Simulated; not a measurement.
# Chromium, bcc under r²SCAN: convergence with the plane-wave cutoff

Aim: find which plane-wave cutoff is enough for energy and pressure. The geometry was relaxed under r²SCAN beforehand and stays fixed; 9 values are run, from 150 to 800 eV. Wanted are the values from which on the energy stays within 10 and 1 meV/atom, and the pressure within 0.5 GPa, of the last run. Within the series other settings stay, but some runs also write fields, which adds to their time. Spin polarisation is left out.

Program: an electronic-structure code. Level of theory: DFT r²SCAN, plane waves with PAW, scalar-relativistic. These are calculated values, not measurements.

### 1 The structure to begin with

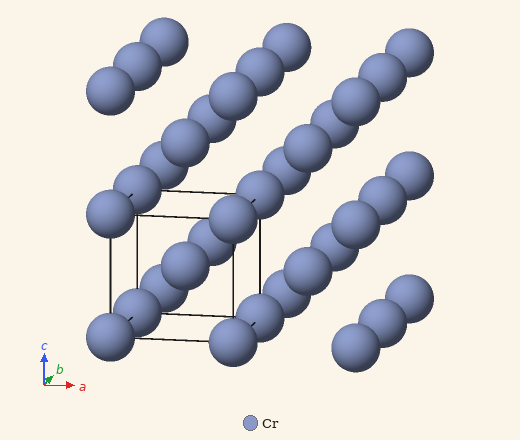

Start, viewed slightly off an axis; chromium light blue. 2×2×2 conventional cells are drawn; the run uses a primitive one. Any atoms on the faces are drawn again on the opposite ones.

Structure file:

```xyz
1
Lattice="-1.4150 1.4150 1.4150 1.4150 -1.4150 1.4150 1.4150 1.4150 -1.4150" Properties=species:S:1:pos:R:3 pbc="T T T"
Cr    0.0000    0.0000    0.0000
```

### 2 The usual settings first

The input, input.yaml:

```yaml
crystal:
  lattice:
    - [-1.414959759, 1.414959759, 1.414959759]
    - [1.414959759, -1.414959759, 1.414959759]
    - [1.414959759, 1.414959759, -1.414959759]
  atoms:
    - { symbol: Cr, position: [0.0, 0.0, 0.0] }
hamiltonian:
  xc: r2scan
  pseudopotentials:
    kind: paw
    paw:
      Cr: "pseudopotentials/Cr.paw"
basis:
  ecutwfc: 500
  fft_grid_basis: typed
kpoints:
  mp_grid: { grid: [25, 25, 25], shift: [0, 0, 0] }
magnetization:
  spin_polarized: false
scf:
  occupations: { method: fermi_dirac, width: 0.1 }
  lower_state_search: "off"
output:
  stress: true
  write_density: true
  write_potential: true
  elf: true
  volumetric_format: npy
```

Run with:

```sh
> dft run input.yaml --threads 2 --pin off --max-ram 5120MiB --backend cpu --events-out ev --progress --plain --runs-dir out
```

Output, cut to the lines that bear on the results:

```text
Warning: RAYON_NUM_THREADS=2 ignored (pool sized by the plan → 2); use --threads N
[...]
Pseudopotentials: kind: paw
Pseudopotential: Cr, paw, valence charge 14, recommended cutoff 500 eV (meta_gga), <dir>
Functional definition: r2SCAN
[...]
Crystal: 1 atoms, lattice volume = 11.332 Å³
Basis set: ecut = 500 eV, 321 PW (Γ), exchange–correlation on 72×72×72 points (64 copies of the dense FFT grid, shifted against one another)
Bands: 11, of which v1, the nominal top of the filled ones, is band 7 counted from 1 (6 counted from 0)
Symmetry: 48 space group operations
Space group: Im-3m (ITA 229), of the structure as read, at distance tolerance 2.2e-5 Å
k-points: 455 of 15625
[...]
SCF iter   1: F=-3382.445022 eV  HF=-3382.466031 eV  |F-HF|=2.10e-2  |Δ(HF+E_count)|=         —  Δρ=1.67e-2  dr2=2.25e-2  dr2_τ=1.16e-2  ethr=1.77e-3  ⟨swp⟩=4.1  Hψ=24342  notcnv=0
[...]
SCF iter   6: F=-3382.461916 eV  HF=-3382.461916 eV  |F-HF|=4.17e-10  |Δ(HF+E_count)|=   3.37e-8  Δρ=7.09e-6  dr2=1.79e-9  dr2_τ=2.02e-10  ethr=7.14e-10  ⟨swp⟩=7.6  Hψ=28739  notcnv=0
[...]
SCF converged after 6 iterations
Free energy (F): -3382.461916 eV
[...]
E sigma→0 (E₀):  -3382.451117 eV
Entropy (-TS):   -0.021599 eV (-21.599 meV/atom)
Fermi energy:    19.779644 eV
[...]
--- Stress (GPa, compression-positive) ---
       -0.074134      -0.000000       0.000000
       -0.000000      -0.074134       0.000000
       -0.000000       0.000000      -0.074134
  P = ⅓ Tr σ = -0.0741 GPa (-0.741 kbar)
--- Band table (eV; the first three rows and the last of 455) ---
  k-point 0: bands = ["-54.9986", "-24.4864", "-24.4864", "-24.4864", "11.2916", "18.7819", "18.7819", "18.7819", "21.2228", "21.2228", "43.0999"]
[...]
```

It took 5.2 s on 2 threads of Arm Neoverse V1, shared host; peak memory 0.38 GiB.

### 3 Cutoff 150 eV

The run at 150 eV.

Changes to input.yaml since step 2:

```diff
@@ -14,6 +14,6 @@
 basis:
-  ecutwfc: 500
+  ecutwfc: 150
   fft_grid_basis: typed
 kpoints:
-  mp_grid: { grid: [25, 25, 25], shift: [0, 0, 0] }
+  mp_grid: { grid: [15, 15, 15], shift: [0, 0, 0] }
 magnetization:
@@ -25,5 +25 @@
   stress: true
-  write_density: true
-  write_potential: true
-  elf: true
-  volumetric_format: npy
```

Run with:

```sh
> dft run input.yaml --threads 2 --pin off --max-ram 5120MiB --backend cpu --events-out ev --progress --plain --runs-dir out
```

Output, cut to the lines that bear on the results:

```text
Warning: basis.ecutwfc = 150 eV is below the records' recommended 500 eV, and the density's cutoff is lower with it unless basis.ecutrho_ratio is high enough to keep the records' density cutoff: compare with a run at a higher cutoff
Warning: RAYON_NUM_THREADS=2 ignored (pool sized by the plan → 2); use --threads N
[...]
[... 3 set-up lines as earlier in the session ...]
[...]
Crystal: 1 atoms, lattice volume = 11.332 Å³
Basis set: ecut = 150 eV, 43 PW (Γ), exchange–correlation on 40×40×40 points (64 copies of the dense FFT grid, shifted against one another)
Bands: 11, of which v1, the nominal top of the filled ones, is band 7 counted from 1 (6 counted from 0)
[... 2 set-up lines as earlier in the session ...]
k-points: 120 of 3375
[...]
SCF iter   1: F=-3341.125766 eV  HF=-3356.411021 eV  |F-HF|=1.53e1  |Δ(HF+E_count)|=         —  Δρ=4.69e-1  dr2=1.33e1  dr2_τ=1.17e0  ethr=1.77e-3  ⟨swp⟩=2.8  Hψ=5461  notcnv=0
[...]
SCF iter   7: F=-3348.241822 eV  HF=-3348.241822 eV  |F-HF|=1.15e-9  |Δ(HF+E_count)|=   6.06e-8  Δρ=9.31e-6  dr2=3.23e-9  dr2_τ=3.09e-10  ethr=7.14e-10  ⟨swp⟩=3.0  Hψ=3428  notcnv=0
[...]
SCF converged after 7 iterations
Free energy (F): -3348.241822 eV
[...]
E sigma→0 (E₀):  -3348.227450 eV
Entropy (-TS):   -0.028745 eV (-28.745 meV/atom)
Fermi energy:    19.710779 eV
[...]
--- Stress (GPa, compression-positive) ---
      -48.465890      -0.000000      -0.000000
        0.000000     -48.465890      -0.000000
        0.000000       0.000000     -48.465890
  P = ⅓ Tr σ = -48.4659 GPa (-484.659 kbar)
```

Run time: 0.69 s. Hardware: 2 threads of Arm Neoverse V1, shared host; peak memory 0.25 GiB.

### 4 Cutoff 200 eV

The run at 200 eV.

Changes to input.yaml since step 3:

```diff
@@ -14,3 +14,3 @@
 basis:
-  ecutwfc: 150
+  ecutwfc: 200
   fft_grid_basis: typed
@@ -25 +25,5 @@
   stress: true
+  write_density: true
+  write_potential: true
+  elf: true
+  volumetric_format: npy
```

Run with:

```sh
> dft run input.yaml --threads 2 --pin off --max-ram 5120MiB --backend cpu --events-out ev --progress --plain --runs-dir out
```

Output, cut to the lines that bear on the results:

```text
Warning: basis.ecutwfc = 200 eV is below the records' recommended 500 eV, and the density's cutoff is lower with it unless basis.ecutrho_ratio is high enough to keep the records' density cutoff: compare with a run at a higher cutoff
Warning: RAYON_NUM_THREADS=2 ignored (pool sized by the plan → 2); use --threads N
[...]
[... 3 set-up lines as earlier in the session ...]
[...]
Crystal: 1 atoms, lattice volume = 11.332 Å³
Basis set: ecut = 200 eV, 79 PW (Γ), exchange–correlation on 48×48×48 points (64 copies of the dense FFT grid, shifted against one another)
Bands: 11, of which v1, the nominal top of the filled ones, is band 7 counted from 1 (6 counted from 0)
[... 2 set-up lines as earlier in the session ...]
k-points: 120 of 3375
[...]
SCF iter   1: F=-3372.446101 eV  HF=-3375.603428 eV  |F-HF|=3.16e0  |Δ(HF+E_count)|=         —  Δρ=1.84e-1  dr2=2.04e0  dr2_τ=2.35e-1  ethr=1.77e-3  ⟨swp⟩=3.3  Hψ=6118  notcnv=0
[...]
SCF iter   7: F=-3374.187823 eV  HF=-3374.187823 eV  |F-HF|=2.27e-10  |Δ(HF+E_count)|=   1.37e-7  Δρ=2.78e-6  dr2=1.79e-10  dr2_τ=4.43e-11  ethr=7.14e-10  ⟨swp⟩=6.9  Hψ=7288  notcnv=0
[...]
SCF converged after 7 iterations
Free energy (F): -3374.187823 eV
[...]
E sigma→0 (E₀):  -3374.172080 eV
Entropy (-TS):   -0.031487 eV (-31.487 meV/atom)
Fermi energy:    19.260268 eV
[...]
--- Stress (GPa, compression-positive) ---
      -45.252351       0.000000       0.000000
        0.000000     -45.252351       0.000000
        0.000000      -0.000000     -45.252351
  P = ⅓ Tr σ = -45.2524 GPa (-452.524 kbar)
--- Band table (eV; the first three rows and the last of 120) ---
  k-point 0: bands = ["-57.9420", "-27.0232", "-27.0232", "-27.0232", "11.2408", "18.1634", "18.1634", "18.1634", "19.6757", "19.6757", "43.2071"]
[...]
```

Wall time 0.98 s (2 threads of Arm Neoverse V1, shared host); peak memory 0.26 GiB.

### 5 Cutoff 250 eV

The run at 250 eV.

Changes to input.yaml since step 4:

```diff
@@ -14,3 +14,3 @@
 basis:
-  ecutwfc: 200
+  ecutwfc: 250
   fft_grid_basis: typed
@@ -25,5 +25 @@
   stress: true
-  write_density: true
-  write_potential: true
-  elf: true
-  volumetric_format: npy
```

Run with:

```sh
> dft run input.yaml --threads 2 --pin off --max-ram 5120MiB --backend cpu --events-out ev --progress --plain --runs-dir out
```

Output, cut to the lines that bear on the results:

```text
Warning: basis.ecutwfc = 250 eV is below the records' recommended 500 eV, and the density's cutoff is lower with it unless basis.ecutrho_ratio is high enough to keep the records' density cutoff: compare with a run at a higher cutoff
Warning: RAYON_NUM_THREADS=2 ignored (pool sized by the plan → 2); use --threads N
[...]
[... 3 set-up lines as earlier in the session ...]
[...]
Crystal: 1 atoms, lattice volume = 11.332 Å³
Basis set: ecut = 250 eV, 87 PW (Γ), exchange–correlation on 60×60×60 points (64 copies of the dense FFT grid, shifted against one another)
Bands: 11, of which v1, the nominal top of the filled ones, is band 7 counted from 1 (6 counted from 0)
[... 2 set-up lines as earlier in the session ...]
k-points: 120 of 3375
[...]
SCF iter   1: F=-3380.550271 eV  HF=-3381.002994 eV  |F-HF|=4.53e-1  |Δ(HF+E_count)|=         —  Δρ=5.89e-2  dr2=2.21e-1  dr2_τ=3.90e-2  ethr=1.77e-3  ⟨swp⟩=3.8  Hψ=6168  notcnv=0
[...]
SCF iter   6: F=-3380.822973 eV  HF=-3380.822973 eV  |F-HF|=3.53e-9  |Δ(HF+E_count)|=   3.58e-7  Δρ=8.56e-6  dr2=5.05e-9  dr2_τ=3.84e-10  ethr=7.14e-10  ⟨swp⟩=4.0  Hψ=3772  notcnv=0
[...]
SCF converged after 6 iterations
Free energy (F): -3380.822973 eV
[...]
E sigma→0 (E₀):  -3380.811111 eV
Entropy (-TS):   -0.023724 eV (-23.724 meV/atom)
Fermi energy:    19.586213 eV
[...]
--- Stress (GPa, compression-positive) ---
        2.978612       0.000000       0.000000
        0.000000       2.978612       0.000000
       -0.000000      -0.000000       2.978612
  P = ⅓ Tr σ = 2.9786 GPa (29.786 kbar)
```

Wall time 0.83 s (2 threads of Arm Neoverse V1, shared host); peak memory 0.26 GiB.

### 6 Cutoff 300 eV

The run at 300 eV.

Changes to input.yaml since step 5:

```diff
@@ -14,3 +14,3 @@
 basis:
-  ecutwfc: 250
+  ecutwfc: 300
   fft_grid_basis: typed
```

Run with:

```sh
> dft run input.yaml --threads 2 --pin off --max-ram 5120MiB --backend cpu --events-out ev --progress --plain --runs-dir out
```

Output, cut to the lines that bear on the results:

```text
Warning: basis.ecutwfc = 300 eV is below the records' recommended 500 eV, and the density's cutoff is lower with it unless basis.ecutrho_ratio is high enough to keep the records' density cutoff: compare with a run at a higher cutoff
Warning: RAYON_NUM_THREADS=2 ignored (pool sized by the plan → 2); use --threads N
[...]
[... 3 set-up lines as earlier in the session ...]
[...]
Crystal: 1 atoms, lattice volume = 11.332 Å³
Basis set: ecut = 300 eV, 135 PW (Γ), exchange–correlation on 60×60×60 points (64 copies of the dense FFT grid, shifted against one another)
Bands: 11, of which v1, the nominal top of the filled ones, is band 7 counted from 1 (6 counted from 0)
[... 2 set-up lines as earlier in the session ...]
k-points: 120 of 3375
[...]
SCF iter   1: F=-3382.202909 eV  HF=-3382.264879 eV  |F-HF|=6.20e-2  |Δ(HF+E_count)|=         —  Δρ=2.24e-2  dr2=3.60e-2  dr2_τ=1.35e-2  ethr=1.77e-3  ⟨swp⟩=4.0  Hψ=6288  notcnv=0
[...]
SCF iter   6: F=-3382.244659 eV  HF=-3382.244659 eV  |F-HF|=2.28e-9  |Δ(HF+E_count)|=   4.10e-8  Δρ=9.44e-6  dr2=5.28e-9  dr2_τ=1.93e-10  ethr=7.14e-10  ⟨swp⟩=3.9  Hψ=3736  notcnv=0
[...]
SCF converged after 6 iterations
Free energy (F): -3382.244659 eV
[...]
E sigma→0 (E₀):  -3382.232422 eV
Entropy (-TS):   -0.024473 eV (-24.473 meV/atom)
Fermi energy:    19.723525 eV
[...]
--- Stress (GPa, compression-positive) ---
        0.719807      -0.000000      -0.000000
       -0.000000       0.719807       0.000000
       -0.000000       0.000000       0.719807
  P = ⅓ Tr σ = 0.7198 GPa (7.198 kbar)
```

It took 0.87 s on 2 threads of Arm Neoverse V1, shared host; peak memory 0.27 GiB.

[end of part 1 of 2]
